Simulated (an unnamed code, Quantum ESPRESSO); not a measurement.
## Equation of state of rock salt GaAs

How stiff is rock salt GaAs under hydrostatic load? Each row relaxes cell and atoms at a set pressure. The symmetry of the cell is held, so distortions that would lower it, which this phase may prefer, aren't tested. The phase is followed to these pressures whether or not it stays the stable one.

Calculated with the unnamed code, PBEsol, PAW files of the set soft_1, cutoff 600 eV, Fermi–Dirac smearing 0.05 eV, k-mesh 14×14×14, no spin polarisation, no spin-orbit coupling.

Reference cell, relaxed at zero pressure with PBEsol (Fm-3m): a = 3.7501 Å, b = 3.7501 Å, c = 3.7501 Å, α = 60.00°, β = 60.00°, γ = 60.00°.

```
atom       x       y       z
  As  0.5000  0.5000  0.5000
  Ga  0.0000  0.0000  0.0000
```

```
V (Å³/atom)    V/V0  P (GPa)  E − E0 (meV/atom)
    17.6664  0.9475    4.996               14.4
    16.9160  0.9072   10.000               49.1
    16.3093  0.8747   14.987               96.1
    15.7986  0.8473   19.982              151.7
    14.9713  0.8029   29.996              279.6
```

V0 = 18.6455 Å³ an atom, where the residual pressure P0 is −0.017 GPa. **Question.** Fit the Birch–Murnaghan law and give the pressure and the energy at V = 19.7136 Å³ an atom, a row left out above.

With the Eulerian strain f = ½[(V0/V)^(2/3) − 1] and F = (P − P0)/[3f(1 + 2f)^(5/2)], the third-order law is the line F = B0 + (3/2) B0 (B′ − 4) f.

```csv
f,F (GPa)
0.07878,88.09
0.05839,86.62
0.04667,85.72
0.03352,84.68
0.01831,83.43
```

A straight line through the 5 rows: the means are 0.04713 for f and 85.708 for F, Σ(Δx)² = 0.002145 and ΣΔxΔy = 0.1653, so the slope is 0.1653/0.002145 = 77.078 and the intercept 85.708 − (77.078)(0.04713) = 82.075.

Hence B0 = 82.1 GPa and B′ = 4 + (77.1)/(1.5 × 82.1) = 4.63. For the withheld volume f = −0.01823, F = 80.67 GPa and P = −4.04 GPa, an extrapolation past the fitted rows. The run itself gives −3.99 GPa, so the estimate misses by 0.05 GPa, more than the largest misfit of the fitted rows (0.02 GPa).

Integrating the same law gives E − E0 = (9/2) B0 V0 f²[1 + (B′ − 4) f] + P0(V0 − V), with 1 GPa Å³ = 6.2415 meV: 14.2 meV an atom. The run itself gives 14.1 meV, so the estimate misses by 0.1 meV, a rounding's worth.

The same fit over all rows at other levels or in other programs gives B0 = 83 GPa with PBEsol (Quantum ESPRESSO, GBRV).

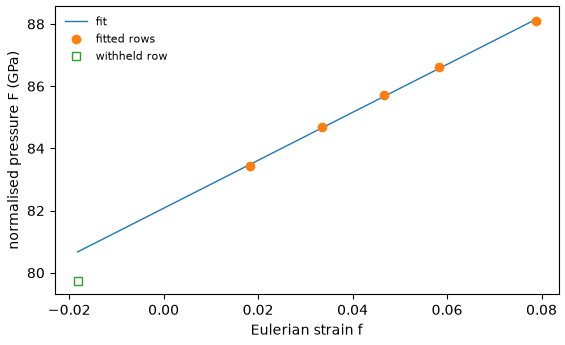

The fitted law, the rows behind it and the withheld row.

Measured cost of this study's runs, whether or not they are used above (cell relaxation, PBEsol, GaAs, 2 atoms, k-mesh 14×14×14), on shared hosts:

| program | cutoff | hardware | runs | wall time |
| --- | --- | --- | --- | --- |
| unnamed code | 600 eV | 4 threads of Intel Xeon 6975P-C (Granite Rapids) | 8 | 2.1 to 5.3 s each |

[Logs are printed without paths, hosts, clocks, repeated set-up lines and the standing remarks that a program may print on its own settings, such as how far it seeks lower states.]

[This study's Quantum ESPRESSO runs used version 7.5.]
